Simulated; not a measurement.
# Molecular dynamics of C$_{2}$H$_{7}$NSi$_{2}$ (part 2 of 3)

The same run, continued: C$_{2}$H$_{7}$NSi$_{2}$, SMILES NC1=C[SiH]1[SiH3]; RHF/STO-3G. It belongs to a series of runs on one base structure; here: dynamics from the start.

Geometry of the input (Å):
```
N  -1.7526  1.3387  1.0798
C  -0.9263  0.2162  0.7842
C  -1.0508  -1.0566  0.5062
Si 0.6349  -0.5247  0.3439
Si 1.6682  -0.1736  -1.6185
H  -2.6357  1.0420  1.5200
H  -1.2841  1.9847  1.7300
H  -1.8325  -1.7928  0.4479
H  1.5328  -0.8009  1.4183
H  2.5678  0.9258  -1.5254
H  2.4235  -1.3187  -1.9993
H  0.7320  0.1045  -2.6531
```

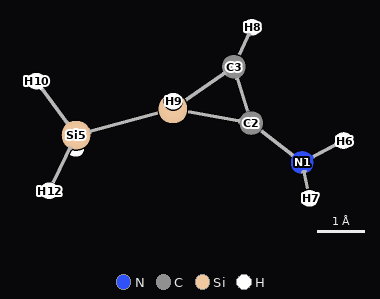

The geometry at step 172 of the log (ball-and-stick view, seen at a tilt; atoms are numbered from 1 in the order of the input).

### Log, continued
```
md step   106: t =   106.00 fs  T =   250.5 K  F+E_penalty+E_count = -19149.34723111 eV  E_kin = 0.323803 eV  conserved = -19149.04322412 eV  (21 SCF iters)
md step   107: t =   107.00 fs  T =   226.2 K  F+E_penalty+E_count = -19149.31019196 eV  E_kin = 0.292322 eV  conserved = -19149.03802663 eV  (21 SCF iters)
md step   108: t =   108.00 fs  T =   244.3 K  F+E_penalty+E_count = -19149.33618466 eV  E_kin = 0.315725 eV  conserved = -19149.04097702 eV  (21 SCF iters)
md step   109: t =   109.00 fs  T =   278.3 K  F+E_penalty+E_count = -19149.38521814 eV  E_kin = 0.359690 eV  conserved = -19149.04644929 eV  (21 SCF iters)
md step   110: t =   110.00 fs  T =   276.4 K  F+E_penalty+E_count = -19149.38021520 eV  E_kin = 0.357254 eV  conserved = -19149.04431586 eV  (21 SCF iters)
md step   111: t =   111.00 fs  T =   253.2 K  F+E_penalty+E_count = -19149.34546291 eV  E_kin = 0.327313 eV  conserved = -19149.03992152 eV  (21 SCF iters)
md step   112: t =   112.00 fs  T =   253.6 K  F+E_penalty+E_count = -19149.34479711 eV  E_kin = 0.327864 eV  conserved = -19149.03910839 eV  (21 SCF iters)
md step   113: t =   113.00 fs  T =   287.3 K  F+E_penalty+E_count = -19149.39117011 eV  E_kin = 0.371371 eV  conserved = -19149.04240870 eV  (20 SCF iters)
md step   114: t =   114.00 fs  T =   318.4 K  F+E_penalty+E_count = -19149.43483340 eV  E_kin = 0.411547 eV  conserved = -19149.04638721 eV  (21 SCF iters)
md step   115: t =   115.00 fs  T =   310.4 K  F+E_penalty+E_count = -19149.42179877 eV  E_kin = 0.401160 eV  conserved = -19149.04425244 eV  (21 SCF iters)
md step   116: t =   116.00 fs  T =   287.7 K  F+E_penalty+E_count = -19149.38655138 eV  E_kin = 0.371854 eV  conserved = -19149.03880317 eV  (21 SCF iters)
md step   117: t =   117.00 fs  T =   297.1 K  F+E_penalty+E_count = -19149.40113211 eV  E_kin = 0.384009 eV  conserved = -19149.04171396 eV  (20 SCF iters)
md step   118: t =   118.00 fs  T =   316.4 K  F+E_penalty+E_count = -19149.42931184 eV  E_kin = 0.408925 eV  conserved = -19149.04548993 eV  (20 SCF iters)
md step   119: t =   119.00 fs  T =   308.4 K  F+E_penalty+E_count = -19149.41624071 eV  E_kin = 0.398581 eV  conserved = -19149.04328922 eV  (20 SCF iters)
md step   120: t =   120.00 fs  T =   289.6 K  F+E_penalty+E_count = -19149.38839497 eV  E_kin = 0.374289 eV  conserved = -19149.04024169 eV  (20 SCF iters)
md step   121: t =   121.00 fs  T =   291.6 K  F+E_penalty+E_count = -19149.39061820 eV  E_kin = 0.376963 eV  conserved = -19149.04028830 eV  (20 SCF iters)
md step   122: t =   122.00 fs  T =   313.5 K  F+E_penalty+E_count = -19149.42185776 eV  E_kin = 0.405281 eV  conserved = -19149.04373071 eV  (21 SCF iters)
md step   123: t =   123.00 fs  T =   319.6 K  F+E_penalty+E_count = -19149.43164271 eV  E_kin = 0.413058 eV  conserved = -19149.04628819 eV  (20 SCF iters)
md step   124: t =   124.00 fs  T =   291.3 K  F+E_penalty+E_count = -19149.39001546 eV  E_kin = 0.376595 eV  conserved = -19149.04165775 eV  (21 SCF iters)
md step   125: t =   125.00 fs  T =   275.1 K  F+E_penalty+E_count = -19149.36467621 eV  E_kin = 0.355554 eV  conserved = -19149.03785874 eV  (21 SCF iters)
md step   126: t =   126.00 fs  T =   301.0 K  F+E_penalty+E_count = -19149.40385275 eV  E_kin = 0.389123 eV  conserved = -19149.04397716 eV  (21 SCF iters)
md step   127: t =   127.00 fs  T =   316.7 K  F+E_penalty+E_count = -19149.42623971 eV  E_kin = 0.409338 eV  conserved = -19149.04670176 eV  (21 SCF iters)
md step   128: t =   128.00 fs  T =   290.0 K  F+E_penalty+E_count = -19149.38706339 eV  E_kin = 0.374915 eV  conserved = -19149.04249390 eV  (21 SCF iters)
md step   129: t =   129.00 fs  T =   258.2 K  F+E_penalty+E_count = -19149.34188378 eV  E_kin = 0.333772 eV  conserved = -19149.03895497 eV  (21 SCF iters)
md step   130: t =   130.00 fs  T =   259.4 K  F+E_penalty+E_count = -19149.34394277 eV  E_kin = 0.335265 eV  conserved = -19149.03999418 eV  (21 SCF iters)
md step   131: t =   131.00 fs  T =   282.5 K  F+E_penalty+E_count = -19149.37778595 eV  E_kin = 0.365103 eV  conserved = -19149.04449927 eV  (21 SCF iters)
md step   132: t =   132.00 fs  T =   282.5 K  F+E_penalty+E_count = -19149.37894311 eV  E_kin = 0.365166 eV  conserved = -19149.04611840 eV  (21 SCF iters)
md step   133: t =   133.00 fs  T =   249.9 K  F+E_penalty+E_count = -19149.33067064 eV  E_kin = 0.323011 eV  conserved = -19149.04049966 eV  (21 SCF iters)
md step   134: t =   134.00 fs  T =   236.3 K  F+E_penalty+E_count = -19149.31088544 eV  E_kin = 0.305436 eV  conserved = -19149.03874853 eV  (21 SCF iters)
md step   135: t =   135.00 fs  T =   257.9 K  F+E_penalty+E_count = -19149.34363237 eV  E_kin = 0.333380 eV  conserved = -19149.04402289 eV  (20 SCF iters)
md step   136: t =   136.00 fs  T =   269.1 K  F+E_penalty+E_count = -19149.35816182 eV  E_kin = 0.347794 eV  conserved = -19149.04464447 eV  (21 SCF iters)
md step   137: t =   137.00 fs  T =   257.1 K  F+E_penalty+E_count = -19149.33882226 eV  E_kin = 0.332365 eV  conserved = -19149.04124340 eV  (21 SCF iters)
md step   138: t =   138.00 fs  T =   253.8 K  F+E_penalty+E_count = -19149.33211537 eV  E_kin = 0.328116 eV  conserved = -19149.03928411 eV  (21 SCF iters)
md step   139: t =   139.00 fs  T =   279.8 K  F+E_penalty+E_count = -19149.36692736 eV  E_kin = 0.361662 eV  conserved = -19149.04107436 eV  (21 SCF iters)
md step   140: t =   140.00 fs  T =   313.8 K  F+E_penalty+E_count = -19149.41471714 eV  E_kin = 0.405674 eV  conserved = -19149.04544106 eV  (20 SCF iters)
md step   141: t =   141.00 fs  T =   314.1 K  F+E_penalty+E_count = -19149.41427693 eV  E_kin = 0.406030 eV  conserved = -19149.04527031 eV  (21 SCF iters)
md step   142: t =   142.00 fs  T =   289.8 K  F+E_penalty+E_count = -19149.37560820 eV  E_kin = 0.374646 eV  conserved = -19149.03859216 eV  (21 SCF iters)
md step   143: t =   143.00 fs  T =   299.8 K  F+E_penalty+E_count = -19149.38891257 eV  E_kin = 0.387543 eV  conserved = -19149.03959541 eV  (21 SCF iters)
md step   144: t =   144.00 fs  T =   336.8 K  F+E_penalty+E_count = -19149.44232963 eV  E_kin = 0.435364 eV  conserved = -19149.04583841 eV  (21 SCF iters)
md step   145: t =   145.00 fs  T =   342.9 K  F+E_penalty+E_count = -19149.44894699 eV  E_kin = 0.443285 eV  conserved = -19149.04522906 eV  (21 SCF iters)
md step   146: t =   146.00 fs  T =   317.5 K  F+E_penalty+E_count = -19149.41073794 eV  E_kin = 0.410380 eV  conserved = -19149.04060410 eV  (21 SCF iters)
md step   147: t =   147.00 fs  T =   307.1 K  F+E_penalty+E_count = -19149.39429392 eV  E_kin = 0.396923 eV  conserved = -19149.03826191 eV  (21 SCF iters)
md step   148: t =   148.00 fs  T =   335.1 K  F+E_penalty+E_count = -19149.43327263 eV  E_kin = 0.433212 eV  conserved = -19149.04162004 eV  (21 SCF iters)
md step   149: t =   149.00 fs  T =   365.5 K  F+E_penalty+E_count = -19149.47713023 eV  E_kin = 0.472410 eV  conserved = -19149.04701233 eV  (21 SCF iters)
md step   150: t =   150.00 fs  T =   349.4 K  F+E_penalty+E_count = -19149.45322764 eV  E_kin = 0.451688 eV  conserved = -19149.04458171 eV  (21 SCF iters)
md step   151: t =   151.00 fs  T =   314.8 K  F+E_penalty+E_count = -19149.40071868 eV  E_kin = 0.406931 eV  conserved = -19149.03753089 eV  (21 SCF iters)
md step   152: t =   152.00 fs  T =   322.7 K  F+E_penalty+E_count = -19149.41352269 eV  E_kin = 0.417106 eV  conserved = -19149.04083665 eV  (21 SCF iters)
md step   153: t =   153.00 fs  T =   346.1 K  F+E_penalty+E_count = -19149.44897846 eV  E_kin = 0.447408 eV  conserved = -19149.04670396 eV  (21 SCF iters)
md step   154: t =   154.00 fs  T =   327.5 K  F+E_penalty+E_count = -19149.42206640 eV  E_kin = 0.423268 eV  conserved = -19149.04465410 eV  (21 SCF iters)
md step   155: t =   155.00 fs  T =   281.2 K  F+E_penalty+E_count = -19149.35635500 eV  E_kin = 0.363428 eV  conserved = -19149.03943904 eV  (21 SCF iters)
md step   156: t =   156.00 fs  T =   259.7 K  F+E_penalty+E_count = -19149.32706779 eV  E_kin = 0.335685 eV  conserved = -19149.03848184 eV  (21 SCF iters)
md step   157: t =   157.00 fs  T =   272.3 K  F+E_penalty+E_count = -19149.34772074 eV  E_kin = 0.351951 eV  conserved = -19149.04344996 eV  (20 SCF iters)
md step   158: t =   158.00 fs  T =   270.7 K  F+E_penalty+E_count = -19149.34815634 eV  E_kin = 0.349856 eV  conserved = -19149.04657838 eV  (20 SCF iters)
md step   159: t =   159.00 fs  T =   231.1 K  F+E_penalty+E_count = -19149.29038541 eV  E_kin = 0.298750 eV  conserved = -19149.04046906 eV  (21 SCF iters)
md step   160: t =   160.00 fs  T =   212.6 K  F+E_penalty+E_count = -19149.26163503 eV  E_kin = 0.274770 eV  conserved = -19149.03619354 eV  (21 SCF iters)
md step   161: t =   161.00 fs  T =   250.5 K  F+E_penalty+E_count = -19149.31740637 eV  E_kin = 0.323786 eV  conserved = -19149.04347069 eV  (20 SCF iters)
md step   162: t =   162.00 fs  T =   281.7 K  F+E_penalty+E_count = -19149.36064349 eV  E_kin = 0.364088 eV  conserved = -19149.04700797 eV  (20 SCF iters)
md step   163: t =   163.00 fs  T =   266.4 K  F+E_penalty+E_count = -19149.33536061 eV  E_kin = 0.344365 eV  conserved = -19149.04207305 eV  (21 SCF iters)
md step   164: t =   164.00 fs  T =   249.0 K  F+E_penalty+E_count = -19149.30778609 eV  E_kin = 0.321878 eV  conserved = -19149.03757663 eV  (21 SCF iters)
md step   165: t =   165.00 fs  T =   275.0 K  F+E_penalty+E_count = -19149.34290178 eV  E_kin = 0.355425 eV  conserved = -19149.03975159 eV  (21 SCF iters)
md step   166: t =   166.00 fs  T =   322.0 K  F+E_penalty+E_count = -19149.40890704 eV  E_kin = 0.416278 eV  conserved = -19149.04559701 eV  (21 SCF iters)
md step   167: t =   167.00 fs  T =   332.7 K  F+E_penalty+E_count = -19149.42270278 eV  E_kin = 0.430000 eV  conserved = -19149.04643594 eV  (21 SCF iters)
md step   168: t =   168.00 fs  T =   304.6 K  F+E_penalty+E_count = -19149.37874852 eV  E_kin = 0.393789 eV  conserved = -19149.03944078 eV  (21 SCF iters)
md step   169: t =   169.00 fs  T =   303.1 K  F+E_penalty+E_count = -19149.37486496 eV  E_kin = 0.391811 eV  conserved = -19149.03825252 eV  (21 SCF iters)
md step   170: t =   170.00 fs  T =   337.6 K  F+E_penalty+E_count = -19149.42619618 eV  E_kin = 0.436443 eV  conserved = -19149.04571234 eV  (21 SCF iters)
md step   171: t =   171.00 fs  T =   342.4 K  F+E_penalty+E_count = -19149.43199152 eV  E_kin = 0.442635 eV  conserved = -19149.04612623 eV  (21 SCF iters)
md step   172: t =   172.00 fs  T =   307.5 K  F+E_penalty+E_count = -19149.38017027 eV  E_kin = 0.397495 eV  conserved = -19149.04022278 eV  (21 SCF iters)
md step   173: t =   173.00 fs  T =   287.6 K  F+E_penalty+E_count = -19149.35170528 eV  E_kin = 0.371779 eV  conserved = -19149.03818954 eV  (21 SCF iters)
md step   174: t =   174.00 fs  T =   304.9 K  F+E_penalty+E_count = -19149.37723409 eV  E_kin = 0.394148 eV  conserved = -19149.04206658 eV  (21 SCF iters)
md step   175: t =   175.00 fs  T =   319.8 K  F+E_penalty+E_count = -19149.39996239 eV  E_kin = 0.413318 eV  conserved = -19149.04638400 eV  (21 SCF iters)
md step   176: t =   176.00 fs  T =   290.6 K  F+E_penalty+E_count = -19149.35929744 eV  E_kin = 0.375607 eV  conserved = -19149.04417599 eV  (21 SCF iters)
md step   177: t =   177.00 fs  T =   244.9 K  F+E_penalty+E_count = -19149.29258578 eV  E_kin = 0.316518 eV  conserved = -19149.03721138 eV  (21 SCF iters)
md step   178: t =   178.00 fs  T =   243.6 K  F+E_penalty+E_count = -19149.29306115 eV  E_kin = 0.314824 eV  conserved = -19149.03998479 eV  (20 SCF iters)
md step   179: t =   179.00 fs  T =   263.3 K  F+E_penalty+E_count = -19149.32443291 eV  E_kin = 0.340365 eV  conserved = -19149.04644582 eV  (20 SCF iters)
md step   180: t =   180.00 fs  T =   245.5 K  F+E_penalty+E_count = -19149.29797260 eV  E_kin = 0.317336 eV  conserved = -19149.04365094 eV  (21 SCF iters)
md step   181: t =   181.00 fs  T =   209.8 K  F+E_penalty+E_count = -19149.24618573 eV  E_kin = 0.271196 eV  conserved = -19149.03857814 eV  (21 SCF iters)
md step   182: t =   182.00 fs  T =   207.6 K  F+E_penalty+E_count = -19149.24245900 eV  E_kin = 0.268394 eV  conserved = -19149.03818291 eV  (21 SCF iters)
md step   183: t =   183.00 fs  T =   245.8 K  F+E_penalty+E_count = -19149.29474521 eV  E_kin = 0.317772 eV  conserved = -19149.04167023 eV  (21 SCF iters)
md step   184: t =   184.00 fs  T =   286.2 K  F+E_penalty+E_count = -19149.35000512 eV  E_kin = 0.369892 eV  conserved = -19149.04549357 eV  (21 SCF iters)
md step   185: t =   185.00 fs  T =   292.2 K  F+E_penalty+E_count = -19149.35526272 eV  E_kin = 0.377740 eV  conserved = -19149.04364963 eV  (21 SCF iters)
md step   186: t =   186.00 fs  T =   286.0 K  F+E_penalty+E_count = -19149.34119977 eV  E_kin = 0.369726 eV  conserved = -19149.03835120 eV  (21 SCF iters)
md step   187: t =   187.00 fs  T =   310.8 K  F+E_penalty+E_count = -19149.37604002 eV  E_kin = 0.401739 eV  conserved = -19149.04195667 eV  (21 SCF iters)
md step   188: t =   188.00 fs  T =   336.8 K  F+E_penalty+E_count = -19149.41309190 eV  E_kin = 0.435377 eV  conserved = -19149.04621918 eV  (21 SCF iters)
md step   189: t =   189.00 fs  T =   323.3 K  F+E_penalty+E_count = -19149.39149783 eV  E_kin = 0.417877 eV  conserved = -19149.04299346 eV  (20 SCF iters)
md step   190: t =   190.00 fs  T =   295.4 K  F+E_penalty+E_count = -19149.35104203 eV  E_kin = 0.381877 eV  conserved = -19149.03935484 eV  (21 SCF iters)
md step   191: t =   191.00 fs  T =   291.9 K  F+E_penalty+E_count = -19149.34591756 eV  E_kin = 0.377328 eV  conserved = -19149.03955855 eV  (21 SCF iters)
md step   192: t =   192.00 fs  T =   311.3 K  F+E_penalty+E_count = -19149.37381531 eV  E_kin = 0.402406 eV  conserved = -19149.04318264 eV  (21 SCF iters)
md step   193: t =   193.00 fs  T =   315.9 K  F+E_penalty+E_count = -19149.38166320 eV  E_kin = 0.408376 eV  conserved = -19149.04590003 eV  (21 SCF iters)
md step   194: t =   194.00 fs  T =   285.4 K  F+E_penalty+E_count = -19149.33704763 eV  E_kin = 0.368959 eV  conserved = -19149.04150940 eV  (21 SCF iters)
md step   195: t =   195.00 fs  T =   263.7 K  F+E_penalty+E_count = -19149.30432723 eV  E_kin = 0.340857 eV  conserved = -19149.03763276 eV  (21 SCF iters)
md step   196: t =   196.00 fs  T =   281.5 K  F+E_penalty+E_count = -19149.33240212 eV  E_kin = 0.363822 eV  conserved = -19149.04348245 eV  (21 SCF iters)
md step   197: t =   197.00 fs  T =   288.8 K  F+E_penalty+E_count = -19149.34369456 eV  E_kin = 0.373343 eV  conserved = -19149.04603179 eV  (21 SCF iters)
md step   198: t =   198.00 fs  T =   255.5 K  F+E_penalty+E_count = -19149.29581963 eV  E_kin = 0.330310 eV  conserved = -19149.04193606 eV  (21 SCF iters)
md step   199: t =   199.00 fs  T =   217.8 K  F+E_penalty+E_count = -19149.24286232 eV  E_kin = 0.281522 eV  conserved = -19149.03841846 eV  (21 SCF iters)
md step   200: t =   200.00 fs  T =   213.4 K  F+E_penalty+E_count = -19149.23733082 eV  E_kin = 0.275878 eV  conserved = -19149.03912860 eV  (21 SCF iters)
md step   201: t =   201.00 fs  T =   234.3 K  F+E_penalty+E_count = -19149.26801971 eV  E_kin = 0.302801 eV  conserved = -19149.04351810 eV  (20 SCF iters)
md step   202: t =   202.00 fs  T =   235.2 K  F+E_penalty+E_count = -19149.27110078 eV  E_kin = 0.304077 eV  conserved = -19149.04598083 eV  (21 SCF iters)
md step   203: t =   203.00 fs  T =   199.1 K  F+E_penalty+E_count = -19149.21841781 eV  E_kin = 0.257370 eV  conserved = -19149.04061660 eV  (21 SCF iters)
md step   204: t =   204.00 fs  T =   177.1 K  F+E_penalty+E_count = -19149.18637361 eV  E_kin = 0.228948 eV  conserved = -19149.03752816 eV  (21 SCF iters)
md step   205: t =   205.00 fs  T =   195.7 K  F+E_penalty+E_count = -19149.21559422 eV  E_kin = 0.252987 eV  conserved = -19149.04324168 eV  (21 SCF iters)
md step   206: t =   206.00 fs  T =   207.3 K  F+E_penalty+E_count = -19149.23108330 eV  E_kin = 0.267917 eV  conserved = -19149.04437889 eV  (21 SCF iters)
md step   207: t =   207.00 fs  T =   194.3 K  F+E_penalty+E_count = -19149.20976831 eV  E_kin = 0.251143 eV  conserved = -19149.04041721 eV  (21 SCF iters)
md step   208: t =   208.00 fs  T =   192.4 K  F+E_penalty+E_count = -19149.20471361 eV  E_kin = 0.248747 eV  conserved = -19149.03831981 eV  (21 SCF iters)
md step   209: t =   209.00 fs  T =   224.6 K  F+E_penalty+E_count = -19149.24763237 eV  E_kin = 0.290358 eV  conserved = -19149.04023715 eV  (21 SCF iters)
md step   210: t =   210.00 fs  T =   269.8 K  F+E_penalty+E_count = -19149.30937848 eV  E_kin = 0.348694 eV  conserved = -19149.04437304 eV  (21 SCF iters)
md step   211: t =   211.00 fs  T =   287.1 K  F+E_penalty+E_count = -19149.33128586 eV  E_kin = 0.371132 eV  conserved = -19149.04466289 eV  (21 SCF iters)
md step   212: t =   212.00 fs  T =   280.4 K  F+E_penalty+E_count = -19149.31579068 eV  E_kin = 0.362408 eV  conserved = -19149.03873190 eV  (21 SCF iters)
md step   213: t =   213.00 fs  T =   302.5 K  F+E_penalty+E_count = -19149.34372764 eV  E_kin = 0.390984 eV  conserved = -19149.03895789 eV  (21 SCF iters)
md step   214: t =   214.00 fs  T =   351.5 K  F+E_penalty+E_count = -19149.41220549 eV  E_kin = 0.454333 eV  conserved = -19149.04506240 eV  (21 SCF iters)
md step   215: t =   215.00 fs  T =   371.8 K  F+E_penalty+E_count = -19149.43721715 eV  E_kin = 0.480587 eV  conserved = -19149.04490085 eV  (21 SCF iters)
md step   216: t =   216.00 fs  T =   357.7 K  F+E_penalty+E_count = -19149.41378102 eV  E_kin = 0.462363 eV  conserved = -19149.04078125 eV  (21 SCF iters)
md step   217: t =   217.00 fs  T =   350.5 K  F+E_penalty+E_count = -19149.40091955 eV  E_kin = 0.453009 eV  conserved = -19149.03833630 eV  (21 SCF iters)
md step   218: t =   218.00 fs  T =   375.9 K  F+E_penalty+E_count = -19149.43490012 eV  E_kin = 0.485891 eV  conserved = -19149.04052818 eV  (21 SCF iters)
md step   219: t =   219.00 fs  T =   408.5 K  F+E_penalty+E_count = -19149.48122950 eV  E_kin = 0.528055 eV  conserved = -19149.04587612 eV  (20 SCF iters)
md step   220: t =   220.00 fs  T =   396.9 K  F+E_penalty+E_count = -19149.46497725 eV  E_kin = 0.513050 eV  conserved = -19149.04584452 eV  (20 SCF iters)
md step   221: t =   221.00 fs  T =   348.1 K  F+E_penalty+E_count = -19149.39335308 eV  E_kin = 0.449988 eV  conserved = -19149.03840853 eV  (20 SCF iters)
md step   222: t =   222.00 fs  T =   327.6 K  F+E_penalty+E_count = -19149.36618386 eV  E_kin = 0.423501 eV  conserved = -19149.03875037 eV  (20 SCF iters)
md step   223: t =   223.00 fs  T =   336.3 K  F+E_penalty+E_count = -19149.38188982 eV  E_kin = 0.434647 eV  conserved = -19149.04431878 eV  (20 SCF iters)
md step   224: t =   224.00 fs  T =   322.9 K  F+E_penalty+E_count = -19149.36296333 eV  E_kin = 0.417391 eV  conserved = -19149.04365231 eV  (20 SCF iters)
md step   225: t =   225.00 fs  T =   288.1 K  F+E_penalty+E_count = -19149.31282845 eV  E_kin = 0.372379 eV  conserved = -19149.03946166 eV  (20 SCF iters)
md step   226: t =   226.00 fs  T =   273.7 K  F+E_penalty+E_count = -19149.29164646 eV  E_kin = 0.353739 eV  conserved = -19149.03778031 eV  (20 SCF iters)
md step   227: t =   227.00 fs  T =   296.3 K  F+E_penalty+E_count = -19149.32357660 eV  E_kin = 0.383062 eV  conserved = -19149.04126408 eV  (20 SCF iters)
md step   228: t =   228.00 fs  T =   319.6 K  F+E_penalty+E_count = -19149.35699794 eV  E_kin = 0.413097 eV  conserved = -19149.04560024 eV  (20 SCF iters)
md step   229: t =   229.00 fs  T =   305.9 K  F+E_penalty+E_count = -19149.33468750 eV  E_kin = 0.395367 eV  conserved = -19149.04198661 eV  (20 SCF iters)
md step   230: t =   230.00 fs  T =   293.0 K  F+E_penalty+E_count = -19149.31094201 eV  E_kin = 0.378722 eV  conserved = -19149.03581394 eV  (21 SCF iters)
md step   231: t =   231.00 fs  T =   331.8 K  F+E_penalty+E_count = -19149.36546803 eV  E_kin = 0.428879 eV  conserved = -19149.04115437 eV  (21 SCF iters)
md step   232: t =   232.00 fs  T =   376.3 K  F+E_penalty+E_count = -19149.42768381 eV  E_kin = 0.486448 eV  conserved = -19149.04690416 eV  (21 SCF iters)
md step   233: t =   233.00 fs  T =   369.5 K  F+E_penalty+E_count = -19149.41419127 eV  E_kin = 0.477604 eV  conserved = -19149.04341966 eV  (21 SCF iters)
md step   234: t =   234.00 fs  T =   340.9 K  F+E_penalty+E_count = -19149.37031414 eV  E_kin = 0.440689 eV  conserved = -19149.03756761 eV  (21 SCF iters)
md step   235: t =   235.00 fs  T =   350.5 K  F+E_penalty+E_count = -19149.38143909 eV  E_kin = 0.453042 eV  conserved = -19149.03742169 eV  (21 SCF iters)
md step   236: t =   236.00 fs  T =   399.2 K  F+E_penalty+E_count = -19149.44939140 eV  E_kin = 0.515959 eV  conserved = -19149.04363153 eV  (21 SCF iters)
md step   237: t =   237.00 fs  T =   423.3 K  F+E_penalty+E_count = -19149.48348324 eV  E_kin = 0.547117 eV  conserved = -19149.04785575 eV  (20 SCF iters)
```

Cost: the run behind this (12 atoms in its input) took 11 min on one thread of Intel Xeon at 2.5 GHz (Skylake/Cascade Lake), with a peak memory of 0.098 GiB. Command: `dft run input.yaml --threads 1 --pin off --max-ram 2048MiB --backend cpu --events-out ev --progress --plain --runs-dir out`. The host was shared with other jobs. The program was a development build.
